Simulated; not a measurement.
## SiAgMo in the AlB2 type: lattice stability ahead of a resistivity run

The plan: relax SiAgMo in the AlB2 type, check its phonons, and, if the lattice is stable, compute its Eliashberg function and ρ(T).

Program: an electronic-structure code. Level of theory: DFT PBEsol, scalar-relativistic, plane waves, PAW; PAW set soft_1. Results are calculated unless marked as measured.

The structure was built from a prototype and need not be the compound's stable phase.

### Step 1. Starting point

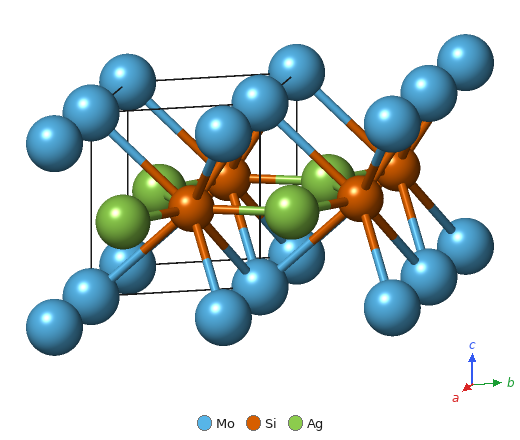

Start, viewed slightly off an axis; molybdenum blue, silicon orange, silver green. 2×2×1 cells are drawn. Bonds to atoms that aren't drawn are left out. Some periodic images of atoms are drawn too.

### Step 2. Relaxation

The structure is brought to rest under this functional.

The input, input.yaml:

```yaml
crystal:
  lattice:
    - [3.87067, 0.0, 0.0]
    - [-1.93533, 3.3521, 0.0]
    - [0.0, 0.0, 4.0642]
  atoms:
    - { symbol: Mo, position: [0.0, 0.0, 0.0] }
    - { symbol: Si, position: [0.33333333, 0.66666667, 0.5] }
    - { symbol: Ag, position: [0.66666667, 0.33333333, 0.5] }
kpoints:
  mp_grid: { grid: [9, 9, 8] }
hamiltonian:
  xc: pbesol
  pseudopotentials: { kind: paw, paw: { folder: soft_1 }, xc_functional: pbe }
scf:
  occupations: { method: gaussian, width: 0.1 }
output:
  forces: true
  stress: true
  eigenvalues: true
relax:
  adjacent_minimum: "off"
  f_tol: 0.005
  max_steps: 80
  cell: { stress_tol: 0.05 }
```

Started as:

```
$ dft run input.yaml --threads 4 --pin off --max-ram 12288MiB --backend cpu --events-out ev --progress --plain --runs-dir out
```

Numbers of over 12 decimals in the logs are rounded to 6 here.

Output:

```text
Engine: dft, x86_64-unknown-linux-gnu
Pseudopotentials: kind: paw
Pseudopotential: Mo, paw, valence charge 14, recommended cutoff 420 eV (normal), soft_1/Mo.paw
Pseudopotential: Si, paw, valence charge 4, recommended cutoff 420 eV (normal), soft_1/Si.paw
Pseudopotential: Ag, paw, valence charge 19, recommended cutoff 420 eV (normal), soft_1/Ag.paw
Functional definition: PBEsol
  exchange = pbesol_x
  correlation = pbesol_c
Crystal: 3 atoms, lattice volume = 52.732 Å³
Basis set: ecut = 420 eV, 1033 PW (Γ), exchange–correlation on 54×54×60 points (8 copies of the dense FFT grid, shifted against one another)
Bands: 23, of which v1, the nominal top of the filled ones, is band 19 counted from 1 (18 counted from 0)
Symmetry: 12 space group operations
Space group: P-6m2 (ITA 187), of the structure as read, at distance tolerance 3.7e-5 Å
k-points: 60 of 648 (time reversal used)
Non-local potential: Mo, projectors of the file, l = 0: 3, l = 1: 2, l = 2: 2, l = 3: 1
Non-local potential: Si, projectors of the file, l = 0: 2, l = 1: 2, l = 2: 1
Non-local potential: Ag, projectors of the file, l = 0: 3, l = 1: 2, l = 2: 2, l = 3: 1
PAW form: soft (Blöchl's): semilocal exchange-correlation on the pseudo side does not see the compensation charge
PAW frozen core: Mo, regenerated for the run's functional, and the local potential with it (the file was generated under x = pbe(κ = 0.804, μ = 0.219515), c = pbe(β = 0.066725))
PAW frozen core: Si, regenerated for the run's functional, and the local potential with it (the file was generated under x = pbe(κ = 0.804, μ = 0.219515), c = pbe(β = 0.066725))
PAW frozen core: Ag, regenerated for the run's functional, and the local potential with it (the file was generated under x = pbe(κ = 0.804, μ = 0.219515), c = pbe(β = 0.066725))
PAW one-centre angular grid: Mo, 590 points (default); XC on 64 Gauss nodes
PAW one-centre angular grid: Si, 110 points (default); XC on 64 Gauss nodes
PAW one-centre angular grid: Ag, 590 points (default); XC on 64 Gauss nodes
Initial density: superposition of atomic densities (chi_scale 0.1, normalization cell, long waves kept (reshape's long-wave potential 0.00 eV rms))
Initial wavefunctions: pseudopotential atomic-orbital guess
Functional: x = pbesol(κ = 0.804, μ = 0.123457), c = pbesol(β = 0.046)
SCF iter   1: F=—  HF=-13041.314318 eV  |F-HF|=—  |Δ(HF+E_count)|=         —  Δρ=1.17e-1  dr2=1.19e1  ethr=3.10e-3  ⟨swp⟩=5.9  Hψ=6207  notcnv=0
preconditioner: auto → Kerker (q_TF=auto, 2.572 Å⁻¹)  [metal: Δε(μ)=0.022 eV  Ē_g=7.281 eV  σ=0.100 eV  W_gap=0.12  n_scr=20 (ndim 8)  ℏωp=23.4 eV  f_vac=0.000  D(μ)=3.60/eV (n_scr^D=28)]
SCF iter   2: F=—  HF=-13038.733009 eV  |F-HF|=—  |Δ(HF+E_count)|=    2.58e0  Δρ=3.45e-2  dr2=7.45e-1  ethr=3.10e-3  ⟨swp⟩=3.0  Hψ=3344  notcnv=0  defer=7
SCF iter   3: F=—  HF=-13038.578279 eV  |F-HF|=—  |Δ(HF+E_count)|=   1.55e-1  Δρ=1.39e-2  dr2=7.44e-2  ethr=2.01e-3  ⟨swp⟩=2.5  Hψ=2102  notcnv=0  defer=5
SCF iter   4: F=—  HF=-13038.573016 eV  |F-HF|=—  |Δ(HF+E_count)|=   5.26e-3  Δρ=4.57e-3  dr2=1.27e-2  ethr=2.01e-4  ⟨swp⟩=2.7  Hψ=2543  notcnv=0
SCF iter   5: F=—  HF=-13038.571050 eV  |F-HF|=—  |Δ(HF+E_count)|=   1.97e-3  Δρ=1.35e-3  dr2=1.24e-3  ethr=3.42e-5  ⟨swp⟩=2.1  Hψ=2291  notcnv=0
SCF iter   6: F=—  HF=-13038.570875 eV  |F-HF|=—  |Δ(HF+E_count)|=   1.76e-4  Δρ=5.06e-4  dr2=2.73e-4  ethr=3.35e-6  ⟨swp⟩=2.1  Hψ=2176  notcnv=0
SCF iter   7: F=—  HF=-13038.570835 eV  |F-HF|=—  |Δ(HF+E_count)|=   3.97e-5  Δρ=1.08e-4  dr2=1.21e-5  ethr=7.38e-7  ⟨swp⟩=1.9  Hψ=1510  notcnv=0
SCF iter   8: F=—  HF=-13038.570844 eV  |F-HF|=—  |Δ(HF+E_count)|=   9.14e-6  Δρ=2.43e-5  dr2=5.73e-7  ethr=3.26e-8  ⟨swp⟩=1.8  Hψ=1617  notcnv=0
SCF iter   9: F=-13038.570844 eV  HF=-13038.570844 eV  |F-HF|=9.00e-9  |Δ(HF+E_count)|=   8.47e-8  Δρ=4.57e-6  dr2=1.33e-8  ethr=2.70e-10  ⟨swp⟩=5.0  Hψ=5452  notcnv=0
SCF 1 converged in 9 iterations: F = -13038.570844 eV  dr2 = 1.33e-8
  greatest PAW one-centre occupation: 1.002 electrons in one spin orbital (limit 2), on the Ag atom at site 2 (counted from 0), in its partial waves of l = 0
relax step   1: F+E_penalty+E_count = -13038.57084397 eV  Δ(F+E_penalty+E_count) = +0.000e0 eV  max|allowed force component| = 2.282e-16 eV/Å  Δτ_max = 0.0000 Å  P = -7.126 GPa  Ω = 52.732 Å³  (9 SCF iters, dr2 threshold 1.00e-7 eV, accepted)
Crystal: 3 atoms, lattice volume = 50.633 Å³
Basis set: ecut = 420 eV, 997 PW (Γ), exchange–correlation on 54×54×60 points (8 copies of the dense FFT grid, shifted against one another)
Initial density: handed on by an earlier stage of this run
Initial wavefunctions: those handed on with the density
iter 1 solved again at ethr=3.00e-5 eV; its pass at ethr=3.10e-3 eV (dr2=1.11e-2 eV) is discarded
SCF iter   1: F=—  HF=-13039.003959 eV  |F-HF|=—  |Δ(HF+E_count)|=         —  Δρ=5.36e-3  dr2=1.02e-2  ethr=3.00e-5  ⟨swp⟩=2.1  Hψ=7949  notcnv=0
preconditioner: auto → Kerker (q_TF=auto, 2.589 Å⁻¹)  [metal: Δε(μ)=0.011 eV  Ē_g=7.135 eV  σ=0.100 eV  W_gap=0.06  n_scr=20 (ndim 8)  ℏωp=23.9 eV  f_vac=0.000  D(μ)=2.96/eV (n_scr^D=28)]
SCF iter   2: F=—  HF=-13039.002363 eV  |F-HF|=—  |Δ(HF+E_count)|=   1.60e-3  Δρ=2.95e-3  dr2=2.85e-3  ethr=2.74e-5  ⟨swp⟩=1.0  Hψ=1380  notcnv=0
SCF iter   3: F=—  HF=-13039.001919 eV  |F-HF|=—  |Δ(HF+E_count)|=   4.44e-4  Δρ=5.76e-4  dr2=1.53e-4  ethr=7.69e-6  ⟨swp⟩=1.6  Hψ=1671  notcnv=0
SCF iter   4: F=—  HF=-13039.001895 eV  |F-HF|=—  |Δ(HF+E_count)|=   2.38e-5  Δρ=1.55e-4  dr2=7.86e-6  ethr=4.13e-7  ⟨swp⟩=2.4  Hψ=2120  notcnv=0
SCF iter   5: F=—  HF=-13039.001894 eV  |F-HF|=—  |Δ(HF+E_count)|=   8.44e-7  Δρ=4.02e-5  dr2=6.41e-7  ethr=2.12e-8  ⟨swp⟩=2.0  Hψ=2295  notcnv=0
SCF iter   6: F=-13039.001894 eV  HF=-13039.001894 eV  |F-HF|=4.14e-8  |Δ(HF+E_count)|=   6.61e-8  Δρ=1.02e-5  dr2=7.49e-8  ethr=8.11e-10  ⟨swp⟩=4.1  Hψ=4584  notcnv=0
SCF 2 converged in 6 iterations: F = -13039.001894 eV  dr2 = 7.49e-8
relax step   2: F+E_penalty+E_count = -13039.00189425 eV  Δ(F+E_penalty+E_count) = -4.311e-1 eV  max|allowed force component| = 1.665e-16 eV/Å  Δτ_max = 0.0000 Å  P = -4.704 GPa  Ω = 50.633 Å³  energy of the carried Pulay correction = +4.039e-4 eV  (6 SCF iters, dr2 threshold 3.00e-7 eV, accepted)
Crystal: 3 atoms, lattice volume = 49.205 Å³
Basis set: ecut = 420 eV, 961 PW (Γ), exchange–correlation on 54×54×60 points (8 copies of the dense FFT grid, shifted against one another)
iter 1 solved again at ethr=1.74e-5 eV; its pass at ethr=3.10e-3 eV (dr2=6.45e-3 eV) is discarded
[...]
relax step   7: F+E_penalty+E_count = -13040.57360752 eV  Δ(F+E_penalty+E_count) = -3.316e-1 eV  max|allowed force component| = 5.782e-17 eV/Å  Δτ_max = 0.0000 Å  P = -0.550 GPa  Ω = 44.543 Å³  energy of the carried Pulay correction = +1.349e-3 eV  (6 SCF iters, dr2 threshold 3.00e-7 eV, accepted)
relax step   8: F+E_penalty+E_count = -13040.64167116 eV  Δ(F+E_penalty+E_count) = -6.806e-2 eV  max|allowed force component| = 1.326e-16 eV/Å  Δτ_max = 0.0000 Å  P = +6.938 GPa  Ω = 42.814 Å³  energy of the carried Pulay correction = +1.734e-3 eV  (6 SCF iters, dr2 threshold 3.00e-7 eV, accepted)
relax step   9: F+E_penalty+E_count = -13040.67494564 eV  Δ(F+E_penalty+E_count) = -3.327e-2 eV  max|allowed force component| = 1.789e-16 eV/Å  Δτ_max = 0.0000 Å  P = -0.718 GPa  Ω = 44.355 Å³  energy of the carried Pulay correction = +1.265e-3 eV  (6 SCF iters, dr2 threshold 3.00e-7 eV, accepted)
relax step  10: F+E_penalty+E_count = -13040.67709064 eV  Δ(F+E_penalty+E_count) = -2.145e-3 eV  max|allowed force component| = 6.476e-17 eV/Å  Δτ_max = 0.0000 Å  P = +0.193 GPa  Ω = 44.150 Å³  energy of the carried Pulay correction = +1.344e-3 eV  (6 SCF iters, dr2 threshold 3.00e-7 eV, accepted)
relax step  11: F+E_penalty+E_count = -13040.67710313 eV  Δ(F+E_penalty+E_count) = -1.249e-5 eV  max|allowed force component| = 1.203e-16 eV/Å  Δτ_max = 0.0000 Å  P = -0.004 GPa  Ω = 44.194 Å³  energy of the carried Pulay correction = +1.330e-3 eV  (6 SCF iters, dr2 threshold 1.09e-7 eV, accepted)
relax step  12: F+E_penalty+E_count = -13040.67987299 eV  Δ(F+E_penalty+E_count) = -2.770e-3 eV  max|allowed force component| = 6.785e-17 eV/Å  Δτ_max = 0.0000 Å  P = +0.138 GPa  Ω = 44.194 Å³  stress off target by 2.12e-1 GPa  SCF on the basis re-selected at this cell (its energy is not comparable with the rows above)  (6 SCF iters)
relax step  13: F+E_penalty+E_count = -13040.67989491 eV  Δ(F+E_penalty+E_count) = -2.193e-5 eV  max|allowed force component| = 1.573e-16 eV/Å  Δτ_max = 0.0000 Å  P = +0.005 GPa  Ω = 44.224 Å³  energy of the carried Pulay correction = -9.698e-6 eV  (6 SCF iters, dr2 threshold 1.12e-7 eV, accepted)
iter 1 solved again at ethr=1.02e-7 eV; its pass at ethr=3.10e-3 eV (dr2=3.76e-5 eV) is discarded
SCF iter   1: F=—  HF=-13040.679897 eV  |F-HF|=—  |Δ(HF+E_count)|=         —  Δρ=1.99e-6  dr2=4.76e-10  ethr=1.02e-7  ⟨swp⟩=3.0  Hψ=9428  notcnv=0
eigensolver tolerance schedule: the retry pair's looser diagonalisation over-reported the residual by 78952.40 of it (diagonalisation noise at an unbounded share of the residual, at the tolerance the schedule requests for it); recorded, not acted on — ethr = c·dr2/N_el stays at c = 1.0e-1
preconditioner: auto → none  [metal: Δε(μ)=0.029 eV  Ē_g=7.550 eV  σ=0.100 eV  W_gap=0.16  n_scr=8 (ndim 8)  ℏωp=25.6 eV  f_vac=0.000  D(μ)=2.32/eV (n_scr^D=26)]
SCF iter   2: F=—  HF=-13040.679907 eV  |F-HF|=—  |Δ(HF+E_count)|=   9.83e-6  Δρ=8.96e-7  dr2=1.63e-10  ethr=1.29e-12  ⟨swp⟩=3.1  Hψ=3267  notcnv=0
SCF iter   3: F=—  HF=-13040.679907 eV  |F-HF|=—  |Δ(HF+E_count)|=  1.82e-11  Δρ=5.04e-7  dr2=3.55e-11  ethr=1.00e-12  ⟨swp⟩=1.0  Hψ=1380  notcnv=0
iter 4 did not close the SCF: its close was put off for the readings that it lacked (scf_convergence_deferred on its scf_iter line)
SCF iter   4: F=-13040.679907 eV  HF=-13040.679907 eV  |F-HF|=7.28e-12  |Δ(HF+E_count)|=  2.18e-11  Δρ=6.88e-8  dr2=1.63e-12  ethr=1.00e-12  ⟨swp⟩=1.0  Hψ=1380  notcnv=0
iter 5 did not close the SCF: its close was put off for the readings that it lacked (scf_convergence_deferred on its scf_iter line)
SCF iter   5: F=-13040.679907 eV  HF=-13040.679907 eV  |F-HF|=3.64e-12  |Δ(HF+E_count)|=    0.00e0  Δρ=1.91e-8  dr2=1.14e-13  ethr=1.00e-12  ⟨swp⟩=1.0  Hψ=1380  notcnv=0
iter 6 did not close the SCF: its close was put off for the readings that it lacked (scf_convergence_deferred on its scf_iter line)
SCF iter   6: F=-13040.679907 eV  HF=-13040.679907 eV  |F-HF|=3.64e-12  |Δ(HF+E_count)|=  7.28e-12  Δρ=7.23e-9  dr2=2.19e-14  ethr=1.00e-12  ⟨swp⟩=1.0  Hψ=1380  notcnv=0
iter 7 did not close the SCF: its close was put off for the readings that it lacked (scf_convergence_deferred on its scf_iter line)
SCF iter   7: F=-13040.679907 eV  HF=-13040.679907 eV  |F-HF|=0.00e0  |Δ(HF+E_count)|=  3.64e-12  Δρ=2.67e-9  dr2=2.48e-15  ethr=1.00e-12  ⟨swp⟩=1.0  Hψ=1380  notcnv=0
SCF iter   8: F=-13040.679907 eV  HF=-13040.679907 eV  |F-HF|=3.64e-12  |Δ(HF+E_count)|=  3.64e-12  Δρ=3.68e-10  dr2=2.90e-17  ethr=1.00e-12  ⟨swp⟩=2.0  Hψ=3403  notcnv=0
SCF 14 converged in 8 iterations: F = -13040.679907 eV  dr2 = 2.90e-17
relax step  14: F+E_penalty+E_count = -13040.67990690 eV  Δ(F+E_penalty+E_count) = -1.199e-5 eV  max|allowed force component| = 1.727e-16 eV/Å  Δτ_max = 0.0000 Å  P = +0.004 GPa  Ω = 44.224 Å³  stress off target by 7.40e-3 GPa  SCF on the basis re-selected at this cell (its energy is not comparable with the rows above)  (8 SCF iters)
basis re-selected at this cell: Δ(F+E_penalty+E_count) = -1.199e-5 eV, ΔP = -0.000 GPa vs the last step (what re-selecting the basis moved, of the pressure what is left beyond the Pulay correction that the steps carried, after the strain that the cell walked since its last selection, with what the two solves' SCF thresholds leave and, on support functions, any second-order correction that the steps lacked; it is no m [...]
SCF converged after 8 iterations
Free energy (F): -13040.679907 eV
Harris-Foulkes:  -13040.679907 eV  (|F-HF|=3.64e-12)
Internal energy: -13040.668330 eV  (E = F + TS)
E sigma→0 (E₀):  -13040.674118 eV
Entropy (-TS):   -0.011577 eV (-3.859 meV/atom)
Fermi energy:    17.938903 eV
--- Per-component energies (eV) ---
  E_band       = -294.305774
  E_kinetic    = 932.240413
  E_local      = -3502.432468  (includes V_loc(G=0)·N_el)
  E_nonlocal   = 206.837619
  E_hartree    = 1599.323970
  E_xc         = -391.166410
  E_vxc        = -470.660545  (∫ρ·V_xc dr)
  E_paw        = -7538.002329  (= ΣΔE_a)
  E_vpaw       = -658.939184  (= ΣTr[D̂ρ^β])
  E_aug_tail   = 0.000452  (compensation charges beyond the density's cutoff)
  E_ewald      = -4348.033177
  E_core_change = 0.563601  (= ΣΔE_core)
  E_smearing   = -0.011577  (= −TS)
  E_closure    = 0.000000  (closes the sum)
  Σ components = -13040.679907   (vs F -13040.679907, Δ=0.00e0)
--- Forces (eV/Å), atoms counted from 1 ---
  atom   1  Mo     0.00000000     0.00000000     0.00000000
  atom   2  Si     0.00000000    -0.00000000     0.00000000
  atom   3  Ag     0.00000000     0.00000000     0.00000000
  max |Σ_I F_I| component: 4.81e-16 eV/Å
--- Stress (GPa, compression-positive) ---
        0.007402      -0.000000      -0.000000
       -0.000000       0.007402      -0.000000
       -0.000000      -0.000000      -0.001435
  P = ⅓ Tr σ = 0.0045 GPa (0.045 kbar)
--- Band table (eV; the first three rows and the last of 60) ---
  k-point 0: bands = [... 15 lower, 14.6134, 14.7466, 18.3569, 19.5846, 19.5846, 20.7311, 20.7311, 22.9796]
  k-point 1: bands = [... 15 lower, 15.0644, 15.3278, 18.4432, 18.4432, 18.5520, 21.9731, 21.9731, 22.1208]
  k-point 2: bands = [... 15 lower, 15.9597, 16.4058, 17.2522, 17.2522, 19.1293, 19.8455, 22.1204, 22.1204]
  k-point 59: bands = [... 15 lower, 15.3729, 16.4306, 16.5390, 19.1103, 19.2226, 19.2973, 19.8327, 21.5974]
--- Relaxed structure (12 steps of the walk, 12 accepted, 2 SCFs on fresh bases) ---
  F+E_penalty+E_count = -13040.67990690 eV   max|allowed force component| = 1.727e-16 eV/Å   (the final SCF, on the basis selected at the relaxed cell)
  cell:  # Å, volume = 44.2236 Å³
    - [4.324573, -3.225272433250039e-6, 0]
    - [-2.162284, 3.745192, -1.308125393212573e-17]
    - [0, -1.586015358731154e-17, 2.730469]
  atoms:
    - { symbol: Mo, position: [0, 0, 0] }
    - { symbol: Si, position: [0.333333, 0.666667, 0.500000] }
    - { symbol: Ag, position: [0.666667, 0.333333, 0.500000] }
```

Elapsed: 21 s, on 4 threads of AMD EPYC 7R43, shared host; peak memory 0.52 GiB.

Step by step:

```csv
step,energy less that of the first step (eV),largest force component (eV/Å),pressure (GPa),volume (Å³)
1,0.0000,0.0000,-7.13,52.73
2,-0.4311,0.0000,-4.70,50.63
3,-0.8347,0.0000,-3.96,49.20
4,-1.1581,0.0000,-1.19,47.40
5,-1.4535,0.0000,-1.44,46.43
6,-1.6711,0.0000,2.45,44.72
7,-2.0028,0.0000,-0.55,44.54
8,-2.0708,0.0000,6.94,42.81
9,-2.1041,0.0000,-0.72,44.36
10,-2.1062,0.0000,0.19,44.15
11,-2.1063,0.0000,0.00,44.19
12*,-2.1090,0.0000,0.14,44.19
13,-2.1091,0.0000,0.00,44.22
14*,-2.1091,0.0000,0.00,44.22
```

Relaxation steps marked * repeat the geometry before them on a plane-wave basis chosen anew for their cell, so energy and pressure can jump there.

Forces are held to the 12 operations that the run works with; a distortion that breaks them can't arise in this run.

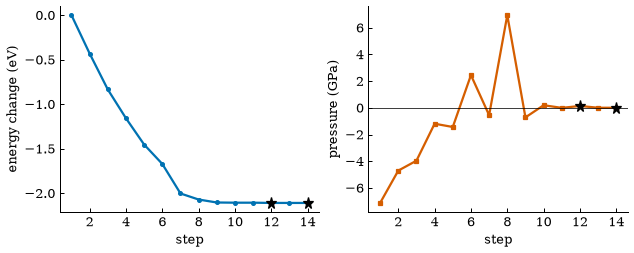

Energy and pressure along the relaxation. Stars mark steps on a basis chosen anew.

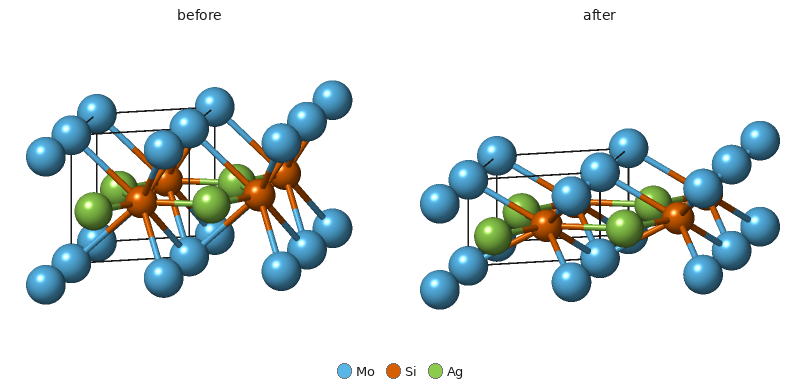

Before and after, at one scale. Bonds to atoms that aren't drawn are left out.

```csv
cell as run,before,after,change
a (Å),3.871,4.325,+11.7 %
b (Å),3.871,4.325,+11.7 %
c (Å),4.064,2.730,-32.8 %
volume (Å³/atom),17.58,14.74,-16.1 %
```

The relaxed structure:

```cif
data_structure
_symmetry_space_group_name_H-M 'P 1'
_symmetry_Int_Tables_number 1
_cell_length_a 4.3246
_cell_length_b 4.3246
_cell_length_c 2.7305
_cell_angle_alpha 90.000
_cell_angle_beta 90.000
_cell_angle_gamma 120.000
_cell_volume 44.22
loop_
_atom_site_label
_atom_site_type_symbol
_atom_site_fract_x
_atom_site_fract_y
_atom_site_fract_z
_atom_site_occupancy
Mo1 Mo 0.00000 0.00000 0.00000 1
Si2 Si 0.33333 0.66667 0.50000 1
Ag3 Ag 0.66667 0.33333 0.50000 1
```

Numbers from this step:

```yaml
pressure: 0.004456 GPa
volume_per_atom: 14.74 Å³/atom
metallic_on_mesh: yes
gap_on_the_k_mesh: 0 eV
```

The largest force is now zero by symmetry and the largest stress component 0.0074 GPa.

### Step 3. Relaxation

The relaxation is repeated from the new cell as a check.

input.yaml, the sections that differ from step 2:

```yaml
crystal:
  lattice:
    - [4.3245733539, -3.2253e-06, 0.0]
    - [-2.1622838838, 3.7451919977, 0.0]
    - [0.0, 0.0, 2.7304694897]
  atoms:
    - { symbol: Mo, position: [0.0, 0.0, 0.0] }
    - { symbol: Si, position: [0.3333333333, 0.6666666667, 0.5] }
    - { symbol: Ag, position: [0.6666666667, 0.3333333333, 0.5] }
kpoints:
  mp_grid: { grid: [9, 9, 10] }
# hamiltonian, scf, output, relax: as in step 2
```

Output:

```text
[the first part of the log is left out]
  E_paw        = -7538.019288  (= ΣΔE_a)
  E_vpaw       = -658.968539  (= ΣTr[D̂ρ^β])
  E_aug_tail   = 0.000452  (compensation charges beyond the density's cutoff)
  E_ewald      = -4348.098303
  E_core_change = 0.563601  (= ΣΔE_core)
  E_smearing   = -0.011547  (= −TS)
  E_closure    = 0.000000  (closes the sum)
  Σ components = -13040.682892   (vs F -13040.682892, Δ=0.00e0)
[...]
--- Stress (GPa, compression-positive) ---
       -0.014578      -0.000000       0.000000
       -0.000000      -0.014578      -0.000000
        0.000000      -0.000000      -0.002946
  P = ⅓ Tr σ = -0.0107 GPa (-0.107 kbar)
--- Band table (eV; the first three rows and the last of 72) ---
[...]
--- Relaxed structure (3 steps of the walk, 3 accepted, 1 SCFs on fresh bases) ---
[...]
cell:  # Å, volume = 44.2163 Å³
    - [4.325251, -3.2257814103694925e-6, 0.0]
    - [-2.162623, 3.745779, 0.0]
    - [0.0, 0.0, 2.729162]
  atoms:
    - { symbol: Mo, position: [0, 0, 0.0] }
    - { symbol: Si, position: [0.333333, 0.666667, 0.5] }
    - { symbol: Ag, position: [0.666667, 0.333333, 0.5] }
```

Wall time 6.8 s (4 threads); peak memory 0.5 GiB; 25 s of CPU time.

Little changed from the start: no atom moved by 0.005 Å and no cell edge by 0.1 %.

Numbers from this step:

| Item | Value |
| --- | --- |
| pressure | -0.01070 GPa |

The largest force is now zero by symmetry and the largest stress component 0.015 GPa.

(Continued in part 2 of 3.)

[Logs are printed without paths, hosts, clocks, repeated set-up lines and the standing remarks that a program may print on its own settings, such as how far it seeks lower states.]

[Hosts, paths, dates, database ids (printed as entryN), source tags and the programs' standing remarks are cut or masked in the printed files.]
